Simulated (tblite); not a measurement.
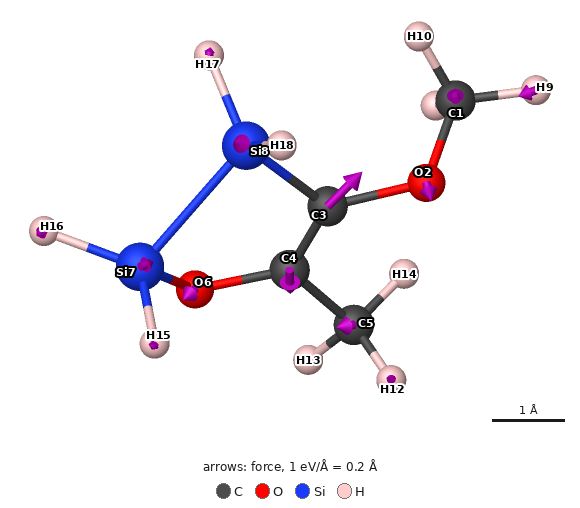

Starting geometry of C4H10O2Si2 with the computed forces as purple arrows. Style: ball-and-stick. Shown at a tilt.

All numbers below come from GFN2-xTB geometry optimisation, gas phase (tblite 0.8.0). 

### Is this structure relaxed? If not, where do the atoms go?

It isn't relaxed: the largest force vector, on a C atom, is 3.49 eV/Å. The final displacements have little in common with the starting forces (cosine between the two patterns 0.10). The energy falls by 92.1 kJ/mol in 139 geometry steps. The atom that moves furthest after the best rigid fit is an H atom (1.38 Å). By element the largest moves are H 1.38 Å, O 0.69 Å, C 0.39 Å, Si 0.21 Å. Near-neighbour distances that change, for instance: O–Si 1.734 → 1.647 Å, C–Si 1.824 → 1.892 Å, C–C 1.298 → 1.345 Å, C–H 1.132 → 1.090 Å. Bond angles that change, for instance: O–Si–H 115.0° → 105.1°, Si–Si–H 111.0° → 120.3°, H–Si–H 115.6° → 106.9°. Among other motions, torsion angles change about C–O by about 60°, C–C by about 40°, O–Si by about 30°.

Timing: the GFN2-xTB geometry optimisation behind this (18 atoms in its input) took 2.1 s on one thread of Arm Neoverse N1, with a peak memory of 0.18 GiB. The host was shared, so the time is rough.
